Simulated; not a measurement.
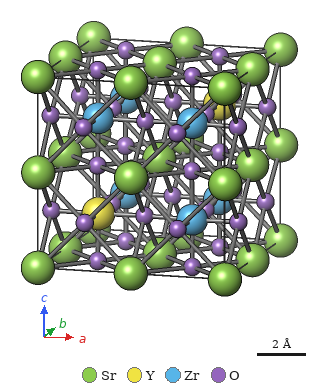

This is the input geometry for a relaxation of a defect cell of composition Sr8Y2Zr6O24. Style: ball-and-stick. Shown: the cell of the calculation, slightly off an axis.

Theory: DFT, PBEsol, PAW, plane waves.

Input file:
```yaml
crystal:
  lattice:
    - [8.260000, 0.000000, 0.000000]
    - [0.000000, 8.260000, 0.000000]
    - [0.000000, 0.000000, 8.260000]
  atoms:
    - { symbol: Sr, position: [0.001839, 0.000952, 0.999131] }
    - { symbol: Sr, position: [0.004789, 0.997282, 0.499826] }
    - { symbol: Sr, position: [0.000678, 0.499330, 0.998986] }
    - { symbol: Sr, position: [0.999005, 0.497533, 0.498088] }
    - { symbol: Sr, position: [0.498595, 0.001548, 0.999582] }
    - { symbol: Sr, position: [0.501449, 0.997380, 0.502491] }
    - { symbol: Sr, position: [0.503875, 0.501094, 0.000383] }
    - { symbol: Sr, position: [0.502336, 0.497730, 0.498387] }
    - { symbol: Y, position: [0.251200, 0.249544, 0.248271] }
    - { symbol: Y, position: [0.751571, 0.749618, 0.751399] }
    - { symbol: Zr, position: [0.250221, 0.250666, 0.747749] }
    - { symbol: Zr, position: [0.249461, 0.750413, 0.251918] }
    - { symbol: Zr, position: [0.247028, 0.751196, 0.750380] }
    - { symbol: Zr, position: [0.750625, 0.255261, 0.245076] }
    - { symbol: Zr, position: [0.753955, 0.249854, 0.752946] }
    - { symbol: Zr, position: [0.746063, 0.749999, 0.251009] }
    - { symbol: O, position: [0.246994, 0.250474, 0.999390] }
    - { symbol: O, position: [0.247162, 0.245912, 0.500409] }
    - { symbol: O, position: [0.248028, 0.751264, 0.001139] }
    - { symbol: O, position: [0.246891, 0.746144, 0.501412] }
    - { symbol: O, position: [0.753182, 0.248825, 0.999270] }
    - { symbol: O, position: [0.751446, 0.246949, 0.502460] }
    - { symbol: O, position: [0.750039, 0.750194, 0.999984] }
    - { symbol: O, position: [0.750416, 0.749365, 0.497809] }
    - { symbol: O, position: [0.998956, 0.252435, 0.248878] }
    - { symbol: O, position: [0.997100, 0.247931, 0.747907] }
    - { symbol: O, position: [0.995133, 0.750360, 0.252425] }
    - { symbol: O, position: [0.002629, 0.755091, 0.748184] }
    - { symbol: O, position: [0.496957, 0.251471, 0.251750] }
    - { symbol: O, position: [0.501163, 0.253308, 0.747449] }
    - { symbol: O, position: [0.498813, 0.749968, 0.253872] }
    - { symbol: O, position: [0.501877, 0.752295, 0.747456] }
    - { symbol: O, position: [0.251417, 0.004164, 0.249082] }
    - { symbol: O, position: [0.246265, 0.997210, 0.750577] }
    - { symbol: O, position: [0.247978, 0.501237, 0.250185] }
    - { symbol: O, position: [0.253359, 0.501450, 0.749561] }
    - { symbol: O, position: [0.749364, 0.997982, 0.248837] }
    - { symbol: O, position: [0.747337, 0.998344, 0.750227] }
    - { symbol: O, position: [0.748366, 0.501490, 0.248609] }
    - { symbol: O, position: [0.749143, 0.499730, 0.749715] }
  symmetry: { detect: false }
kpoints:
  mp_grid: { grid: [1, 1, 1], shift: [0.25, 0.25, 0.25] }
hamiltonian:
  xc: pbesol
scf:
  occupations: { method: fermi_dirac, width: 0.01 }
relax:
  f_tol: 0.03
  max_steps: 80
  escape_saddle: false
  adjacent_minimum: "off"
output:
  forces: true
  eigenvalues: true
  populations: true
```

Command:
```bash
dft run in.yaml --threads 7 --pin off --max-ram 13300MiB --runs-dir r --events-out ev --progress --plain
```

**What does the optimiser find from here?**

After 13 geometry steps the energy has fallen by 4.436 eV per cell of the calculation. Largest force component: 3.7 eV/Å at the start, 0.022 eV/Å at the end. The forces were under the threshold at step 10, but the run went on from there. The largest moves, 0.57 Å, are those of O18 and O28. O18 goes roughly along [3 −1 0]. Largest moves by element: O 0.57 Å, Sr 0.20 Å, Zr 0.05 Å, Y 0.05 Å. The lattice vectors keep their values. Among the contacts that change: Sr1–O23 2.935 → 3.651 Å, Sr6–O29 2.949 → 3.636 Å, Sr8–O20 2.943 → 3.611 Å, Sr3–O26 2.935 → 3.578 Å. Bond angles that change, for instance: Y10–O23–Zr16 179.4° → 150.7°, Y10–O28–Zr13 177.5° → 149.1°, Y9–O29–Zr14 177.6° → 150.9°. Cost: 64 s on 7 threads of Arm Neoverse-V2, peak memory 1.2 GiB.

Final geometry:

```
Sr Y Zr O
1.0
     8.26000    0.00000    0.00000
     0.00000    8.26000    0.00000
     0.00000    0.00000    8.26000
Sr Y Zr O
8 2 6 24
Direct
  0.01721 0.01807 0.00538
  0.99405 0.99974 0.49468
  0.00921 0.51767 0.01179
  0.99689 0.49641 0.49715
  0.50127 0.98365 0.99762
  0.50823 0.98278 0.51331
  0.49458 0.50043 0.99569
  0.51358 0.47941 0.50626
  0.25491 0.25262 0.25131
  0.75178 0.74689 0.75340
  0.25214 0.24836 0.74832
  0.25116 0.75204 0.25404
  0.24642 0.74884 0.74930
  0.75077 0.24984 0.24689
  0.75423 0.24668 0.75273
  0.74806 0.74996 0.25051
  0.20414 0.28540 0.98938
  0.31236 0.22577 0.50876
  0.28899 0.71340 0.00047
  0.20437 0.78834 0.50031
  0.80304 0.27188 0.99803
  0.71125 0.22336 0.49841
  0.69237 0.71831 0.01066
  0.79125 0.78780 0.49227
  0.99336 0.21049 0.29136
  0.00174 0.20654 0.71055
  0.99646 0.78484 0.20496
  0.00781 0.77834 0.81239
  0.51194 0.30388 0.21218
  0.50165 0.28869 0.78827
  0.49661 0.72285 0.30373
  0.48856 0.71815 0.70080
  0.27777 0.99281 0.20022
  0.28344 0.99913 0.78256
  0.19452 0.51199 0.27138
  0.21338 0.49959 0.71642
  0.71065 0.00168 0.22172
  0.69748 0.00672 0.76898
  0.78834 0.50151 0.27722
  0.77672 0.48814 0.70278
```

After the run, drawn alike:

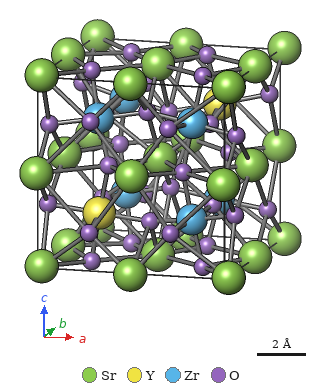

Limits of the set-up: the periodic images lie only 8.3 Å apart, so the values are limited by the cell's size.
